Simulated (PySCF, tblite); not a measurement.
**C3H6AsBN2: geometry, infrared bands and NMR shifts**

What infrared bands and NMR shifts should C3H6AsBN2 (`CC#[N+][B@H-]([AsH2])C#N`) show?

Computed with tblite 0.8.0 and PySCF 2.14.0, with density-fitted response routines of our own, on a single molecule in the gas phase. Atoms count from 0, in the outputs and in this text.

### Step 1. The starting structure

13 atoms, charge 0, multiplicity 1; geometry from: force field or distance geometry start.

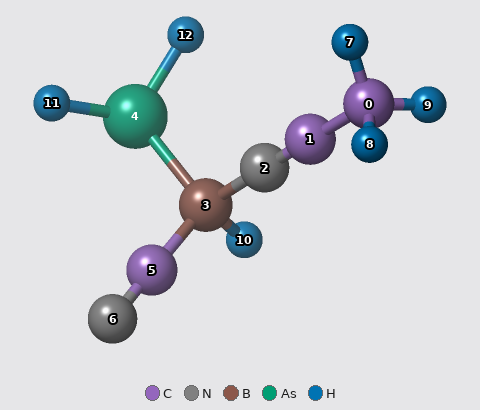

As it starts; carbon purple, nitrogen grey, boron brown, arsenic teal, hydrogen blue, atoms numbered.

### Step 2. Optimising the geometry with GFN2-xTB

The job: settings as JSON, then the geometry in Å.

```
{"job": {"kind": "relax", "xc": "GFN2-xTB", "basis": "xTB"}, "charge": 0, "multiplicity": 1}
C      2.697500     0.368700    -0.053400
C      1.277100     0.115600    -0.349500
N      0.185900    -0.108600    -0.566400
B     -1.245300    -0.387900    -0.877800
As    -2.461500     1.003800     0.011500
C     -1.620900    -1.830500    -0.438700
N     -1.901800    -2.900000    -0.131900
H      2.829400     0.993000     0.848400
H      3.170800    -0.615500     0.147500
H      3.117500     0.811600    -0.956300
H     -1.379100    -0.332900    -2.056900
H     -2.998200     0.528900     1.402400
H     -1.675900     2.354200     0.142000
```

Started as:

```bash
$ OMP_NUM_THREADS=1 python probes_run.py task.json out
```

One launch serves the whole session: the jobs run in the order shown.

The program printed:

```text
step      E/eV     max force
  0    -512.17550    3.933
  1    -512.05354    8.234
  2    -512.45332    1.871
  3    -512.60472    1.973
  4    -512.68669    4.121
  5    -512.80683    1.050
  6    -512.85714    0.696
  7    -512.92025    0.942
  8    -512.94475    0.675
  9    -512.95732    0.301
 10    -512.96709    0.360
 11    -512.97669    0.429
 12    -512.98395    0.300
 13    -512.98933    0.203
 14    -512.99481    0.277
 15    -513.00169    0.376
 16    -513.01092    0.324
 17    -513.01934    0.274
 18    -513.02424    0.185
 19    -513.02703    0.183
 20    -513.02903    0.144
 21    -513.03137    0.188
 22    -513.03415    0.173
 23    -513.03678    0.153
 24    -513.03910    0.199
 25    -513.04145    0.196
 26    -513.04396    0.139
 27    -513.04603    0.108
 28    -513.04731    0.071
 29    -513.04826    0.073
 30    -513.04948    0.125
 31    -513.05163    0.208
 32    -513.05499    0.250
 33    -513.05883    0.195
 34    -513.06188    0.132
 35    -513.06457    0.152
 36    -513.06747    0.219
 37    -513.07034    0.205
 38    -513.07312    0.150
 39    -513.07548    0.148
 40    -513.07741    0.155
 41    -513.07916    0.167
 42    -513.08114    0.141
 43    -513.08339    0.126
 44    -513.08556    0.129
 45    -513.08659    0.111
 46    -513.08732    0.091
 47    -513.08803    0.084
 48    -513.08889    0.090
 49    -513.08970    0.103
 50    -513.09040    0.119
 51    -513.09103    0.071
 52    -513.09176    0.083
 53    -513.09272    0.107
 54    -513.09396    0.154
 55    -513.09528    0.157
 56    -513.09628    0.071
 57    -513.09687    0.055
 58    -513.09733    0.074
 59    -513.09779    0.090
 60    -513.09827    0.076
 61    -513.09861    0.040
 62    -513.09886    0.045
 63    -513.09915    0.068
 64    -513.09960    0.080
 65    -513.10015    0.066
 66    -513.10062    0.053
 67    -513.10092    0.041
 68    -513.10119    0.043
 69    -513.10152    0.046
 70    -513.10186    0.042
 71    -513.10211    0.034
 72    -513.10228    0.039
 73    -513.10243    0.038
 74    -513.10261    0.050
 75    -513.10279    0.038
 76    -513.10292    0.046
 77    -513.10299    0.023
 78    -513.10305    0.023
 79    -513.10313    0.029
 80    -513.10324    0.050
 81    -513.10337    0.040
 82    -513.10347    0.030
 83    -513.10355    0.021
 84    -513.10361    0.030
 85    -513.10371    0.049
 86    -513.10380    0.037
 87    -513.10386    0.023
 88    -513.10390    0.019
 89    -513.10395    0.037
 90    -513.10401    0.049
 91    -513.10407    0.037
 92    -513.10410    0.014
 93    -513.10411    0.007
```

Along the way: (not every step is listed) (the energy doesn't fall at every step)

| step | energy from step 0 (eV) | largest force (eV/Å) |
| --- | --- | --- |
| 0 | 0.0000 | 3.9325 |
| 1 | 0.1220 | 8.2342 |
| 2 | -0.2778 | 1.8706 |
| 3 | -0.4292 | 1.9735 |
| 4 | -0.5112 | 4.1210 |
| 5 | -0.6313 | 1.0502 |
| 6 | -0.6816 | 0.6956 |
| 7 | -0.7447 | 0.9424 |
| 8 | -0.7692 | 0.6747 |
| 16 | -0.8354 | 0.3240 |
| 24 | -0.8636 | 0.1995 |
| 32 | -0.8795 | 0.2504 |
| 40 | -0.9019 | 0.1547 |
| 48 | -0.9134 | 0.0898 |
| 56 | -0.9208 | 0.0706 |
| 64 | -0.9241 | 0.0803 |
| 72 | -0.9268 | 0.0393 |
| 80 | -0.9277 | 0.0505 |
| 88 | -0.9284 | 0.0190 |
| 89 | -0.9284 | 0.0373 |
| 90 | -0.9285 | 0.0495 |
| 91 | -0.9286 | 0.0374 |
| 92 | -0.9286 | 0.0140 |
| 93 | -0.9286 | 0.0068 |

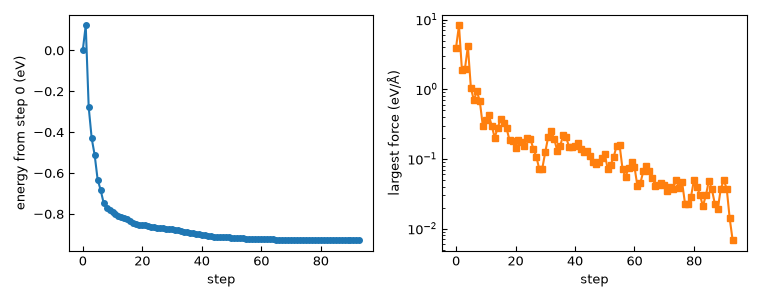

Energy and largest force along the relaxation.

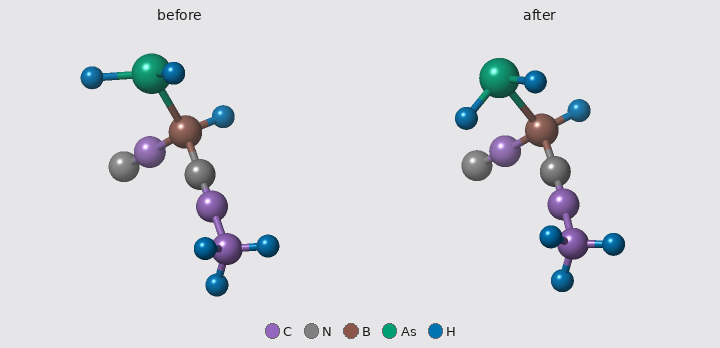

Before and after, at one scale.

Distances of close pairs at the start and the end, largest changes first:

| bond | before (Å) | after (Å) | change (Å) |
| --- | --- | --- | --- |
| B3–As4 | 2.051 | 2.117 | +0.066 |
| As4–H11 | 1.565 | 1.514 | -0.051 |
| As4–H12 | 1.568 | 1.520 | -0.048 |
| C0–C1 | 1.473 | 1.428 | -0.045 |
| N2–B3 | 1.491 | 1.447 | -0.044 |
| C1–N2 | 1.135 | 1.156 | +0.021 |
| C0–H8 | 1.110 | 1.091 | -0.020 |
| C0–H7 | 1.105 | 1.092 | -0.013 |

The next job starts from the end point, and lists it.

### Step 3. Infrared spectrum with GFN2-xTB

The job: settings as JSON, then the geometry in Å.

```
{"job": {"kind": "ir", "xc": "GFN2-xTB", "basis": "xTB"}, "charge": 0, "multiplicity": 1}
C      2.472436     0.386871     0.059632
C      1.148081     0.066368    -0.367740
N      0.061617    -0.154301    -0.694477
B     -1.323891    -0.424649    -1.014543
As    -2.451124     0.927257     0.161376
C     -1.673119    -1.849380    -0.527614
N     -1.964864    -2.891833    -0.143684
H      2.440031     1.056823     0.920826
H      3.001416    -0.525839     0.336617
H      3.010350     0.874964    -0.753884
H     -1.526019    -0.247623    -2.172740
H     -1.671039     0.679100     1.434498
H     -1.528265     2.102730    -0.117244
```

The program printed:

```text
mode    cm-1     km/mol
  1      16.1      0.16
  2      58.8      2.27
  3      81.5      6.35
  4      95.4      3.08
  5     147.5      1.03
  6     213.9      2.20
  7     224.8      4.96
  8     308.3      4.00
  9     331.2      1.54
 10     356.6      1.20
 11     455.8      1.21
 12     488.0     18.78
 13     649.1     21.25
 14     668.2     13.18
 15     766.7      6.23
 16     846.4      2.93
 17     889.9     24.49
 18     987.4     20.25
 19    1000.1      1.19
 20    1014.9     14.43
 21    1027.0    179.20
 22    1111.0    181.86
 23    1370.3     28.32
 24    1409.6     16.00
 25    1413.8     13.44
 26    1802.6    863.02
 27    1844.2    737.88
 28    2333.0    234.24
 29    2352.8    178.64
 30    2456.7    137.79
 31    2983.1      3.38
 32    3000.0      0.63
 33    3005.2      0.62
```

The strongest bands and the atoms that carry them (share of the mass-weighted mode):

| cm⁻¹ | km/mol | atoms |
| --- | --- | --- |
| 1027 | 179.2 | H11 38 %, H12 38 % |
| 1111 | 181.9 | N2 30 %, B3 23 %, C0 18 %, C1 16 % |
| 1370 | 28.3 | H9 28 %, H8 26 %, C0 24 %, H7 21 % |
| 1803 | 863.0 | H12 98 % |
| 1844 | 737.9 | H11 98 % |
| 2333 | 234.2 | C5 35 %, N6 26 %, C1 23 %, N2 15 % |
| 2353 | 178.6 | C1 35 %, N2 25 %, C5 23 %, N6 16 % |
| 2457 | 137.8 | H10 93 % |

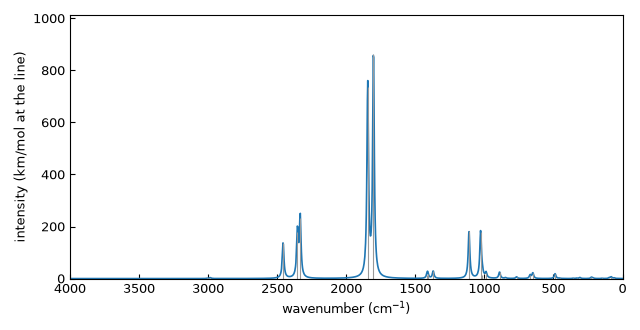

The infrared spectrum from these modes, unscaled. Lines are broadened to a width of 14 cm⁻¹ (Lorentzian).

### Step 4. Shielding tensors: PBE0/pcSseg-1

Settings changed since step 3:

```diff
@@ -1,2 +1,2 @@
-{"job": {"kind": "ir", "xc": "GFN2-xTB", "basis": "xTB"}, "charge": 0, "multiplicity": 1}
+{"job": {"kind": "nmr", "xc": "PBE0", "basis": "pcSseg-1"}, "charge": 0, "multiplicity": 1}
 C      2.472436     0.386871     0.059632
```

With the program's defaults for keys left out, this is: GIAO PBE0/pcSseg-1 NMR shielding, non-relativistic, gas phase.

The program printed:

```text
coarse grid: 53128 points
cycle   1  E = -2487.2188370889  dE =  7.181e-02  |g| = 8.005e-01  |ddm| = 3.398e+00
cycle   2  E = -2487.0767458953  dE =  1.421e-01  |g| = 1.040e+00  |ddm| = 1.290e+00
cycle   3  E = -2487.2736902668  dE = -1.969e-01  |g| = 3.702e-01  |ddm| = 8.912e-01
cycle   4  E = -2487.3001603919  dE = -2.647e-02  |g| = 8.104e-02  |ddm| = 2.241e-01
cycle   5  E = -2487.3010131011  dE = -8.527e-04  |g| = 3.862e-02  |ddm| = 6.437e-02
cycle   6  E = -2487.3013025578  dE = -2.895e-04  |g| = 1.241e-02  |ddm| = 2.805e-02
cycle   7  E = -2487.3013365296  dE = -3.397e-05  |g| = 2.549e-03  |ddm| = 9.485e-03
cycle   8  E = -2487.3013377610  dE = -1.231e-06  |g| = 6.929e-04  |ddm| = 3.111e-03
final grid: 112128 points
cycle   9  E = -2487.3013190161  dE =  1.038e-07  |g| = 1.110e-03  |ddm| = 2.787e-03
cycle  10  E = -2487.3013184355  dE =  5.806e-07  |g| = 2.019e-03  |ddm| = 3.089e-03
cycle  11  E = -2487.3013192425  dE = -8.070e-07  |g| = 4.322e-04  |ddm| = 1.693e-03
cycle  12  E = -2487.3013192799  dE = -3.740e-08  |g| = 3.879e-05  |ddm| = 3.122e-04
cycle  13  E = -2487.3013192802  dE = -3.020e-10  |g| = 2.163e-05  |ddm| = 4.614e-05
converged SCF energy = -2487.3013192802

GIAO shielding tensors (ppm)
atom      isotropic    diamagn.    paramagn.     s11        s22        s33       span
  0 C      183.756     248.932     -65.175    173.919    176.803    200.547     26.629
  1 C       56.197     272.935    -216.738    -27.772     -6.576    202.939    230.710
  2 N       46.098     330.518    -284.420   -124.259    -82.354    344.907    469.166
  3 B      140.851     187.639     -46.788    131.507    138.071    152.975     21.468
  4 As    1698.450    2877.093   -1178.643   1553.149   1593.283   1948.918    395.768
  5 C       56.905     261.015    -204.111    -64.791    -57.750    293.254    358.045
  6 N      -74.345     339.072    -413.417   -250.707   -239.314    266.985    517.692
  7 H       29.075      28.511       0.564     23.987     27.546     35.692     11.705
  8 H       29.034      27.012       2.022     24.132     26.776     36.193     12.061
  9 H       29.127      25.980       3.147     24.249     26.766     36.368     12.119
 10 H       29.235      27.918       1.317     26.566     28.204     32.935      6.369
 11 H       29.430      31.214      -1.783     24.070     25.196     39.024     14.954
 12 H       29.461      30.483      -1.022     23.499     25.131     39.753     16.254
```

Wall time 46 s (1 thread of Arm Neoverse N1, shared host); peak memory 0.83 GiB.

The references, computed at this level on geometries of the same kind, shield at (ppm): 1H TMS 31.72, 13C TMS 186.9, 15N NH3 267.7, 11B BF3·OEt2 100.1, 75As AsH3 1989. Their shielding less the atom's gives the shift. The references are single molecules in the gas phase, so shifts against H2O, NH3, PH3, H3PO4 or CFCl3 are not on the usual liquid scales and can be off by tens of ppm. Shifts against hydride references such as AlH4− lie on their own scale. Atoms listed in one row are averaged.

| atoms | environment | σ (ppm) | δ (ppm) |
| --- | --- | --- | --- |
| C1 | nitrilium-type carbon | 56.2 | 130.7 |
| C5 | nitrile carbon | 56.9 | 130.0 |
| C0 | methyl carbon α to a nitrile | 183.8 | 3.2 |
| H7, H8, H9 | hydrogen on a methyl carbon α to a nitrile | 29.08 | 2.64 |
| H10 | hydrogen on a boron bonded to C, As, N | 29.23 | 2.48 |
| H11, H12 | hydrogen on an arsenic bonded to B | 29.45 | 2.27 |
| N6 | nitrile nitrogen | -74.3 | 342.1 |
| N2 | donor nitrogen of a Lewis adduct | 46.1 | 221.6 |
| B3 | boron bonded to C, As, N, H | 140.9 | -40.8 |
| As4 | arsenic bonded to B, 2 H | 1698 | 290 |

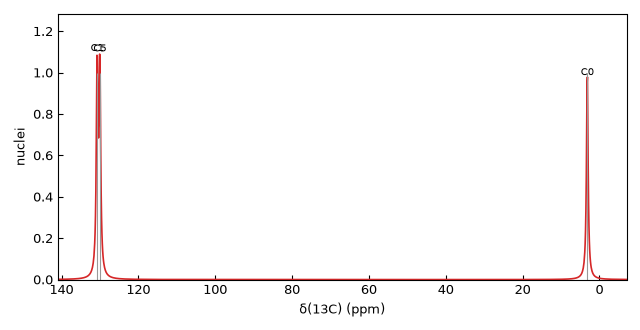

13C lines at the computed shifts, without couplings. Lines are broadened to a width of 0.51 ppm (Lorentzian).

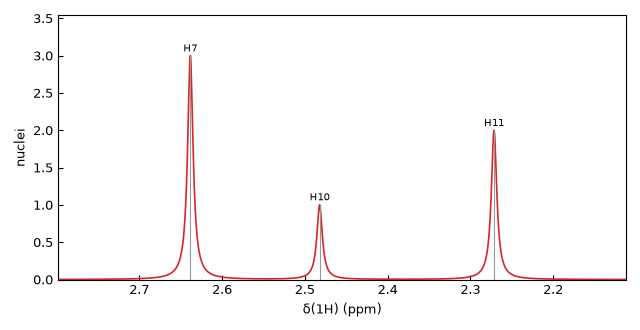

1H lines at the computed shifts, without couplings. Lines are broadened to a width of 0.01 ppm (Lorentzian).

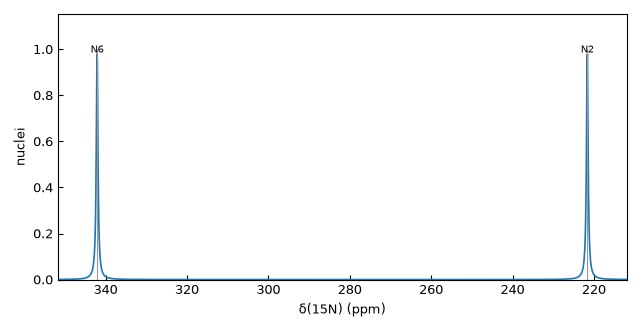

15N lines at the computed shifts, without couplings. Lines are broadened to a width of 0.48 ppm (Lorentzian).

Charges from the same density, by scheme (e):

| atoms | Mulliken | IAO | Hirshfeld | ESP fit |
| --- | --- | --- | --- | --- |
| C0 | -0.18 | -0.46 | -0.06 | -0.56 |
| C1 | 0.22 | 0.25 | 0.20 | 0.51 |
| N2 | -0.29 | 0.02 | -0.01 | -0.39 |
| B3 | 0.17 | -0.29 | -0.02 | 0.43 |
| As4 | -0.17 | 0.13 | 0.05 | -0.25 |
| C5 | -0.09 | 0.05 | -0.02 | 0.13 |
| N6 | -0.27 | -0.26 | -0.26 | -0.44 |

Mulliken charges:

C0 -0.18; C1 0.22; N2 -0.29; B3 0.17; As4 -0.17; C5 -0.09; N6 -0.27; H7 0.19; H8 0.19; H9 0.19; H10 0.01; H11 0.02; H12 0.01

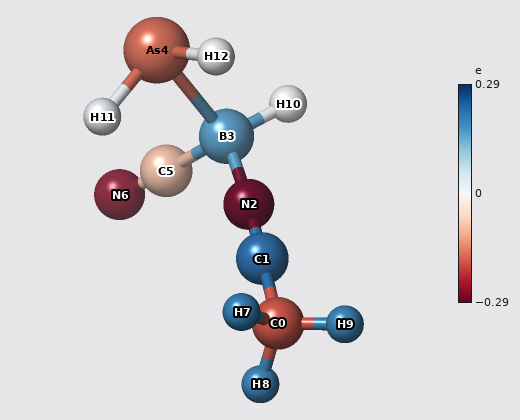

Mulliken charges, as colours on the atoms.

Mayer bond orders: C0–C1 1.06, C1–N2 2.57, N2–B3 0.76, B3–As4 0.85, B3–C5 0.87, C5–N6 2.96.

### Step 5. Summary of results

| quantity | value |
| --- | --- |
| strongest single infrared mode (GFN2-xTB) | 1803 cm⁻¹, 863 km/mol |
| zero-point energy (GFN2-xTB) | 51.0 kcal/mol |
| 13C shifts against TMS (PBE0/pcSseg-1) | 130.7, 130.0, 3.2 ppm |
| 1H shifts against TMS (PBE0/pcSseg-1, means over atoms taken as alike) | 2.64, 2.48, 2.27 ppm |
| 15N shifts against NH3 (PBE0/pcSseg-1) | 342.1, 221.6 ppm |
| 11B shifts against BF3·OEt2 (PBE0/pcSseg-1) | -40.8 ppm |
| 75As shifts against AsH3 (PBE0/pcSseg-1) | 290 ppm |

In words: Relaxing lowered the energy by 0.929 eV in 93 steps; the close pair that moved most is B3–As4, from 2.051 to 2.117 Å. No mode is imaginary among the 33: a minimum at this level. The strongest single mode, at 1803 cm⁻¹, moves mainly H12. GFN2-xTB is a fitted tight-binding method: band positions and strengths are rough. Its intensities can rank the bands wrongly. At PBE0/pcSseg-1: The widest tensor belongs to N6: span 518 ppm, with a paramagnetic part of -413 ppm. Spin-orbit coupling is left out, which matters for shieldings and couplings at and beside the heavy atoms.
